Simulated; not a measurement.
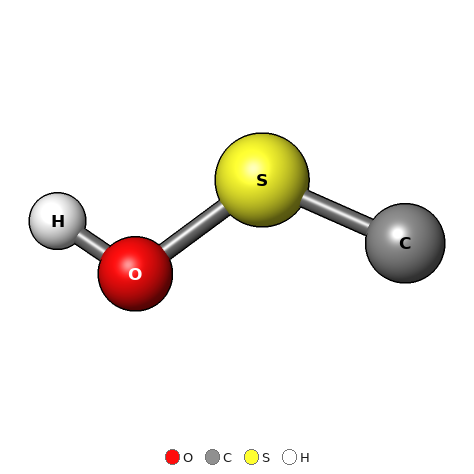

Figure made from data computed with an electronic-structure code.

A ball-and-stick model of a molecule.

The species has charge +1 and is a spin singlet.

Count the atoms of each element.

Answer. CHOS⁺, 4 atoms: 1 carbon, 1 hydrogen, 1 oxygen and 1 sulfur.

What is the point group of this geometry?

Answer. Cs.

Count the bonded pairs by element.

Answer. 1 C–S, 1 O–S, 1 O–H. Sticks follow a distance rule.

How many sets of symmetry-equivalent atoms are there?

Answer. 4: 1 O, 1 C, 1 S, 1 H.

The run behind this (4 atoms in its input) took 7 s on 2 threads of Intel Xeon Platinum 8488C. The host was shared with other jobs. The program was a development build.
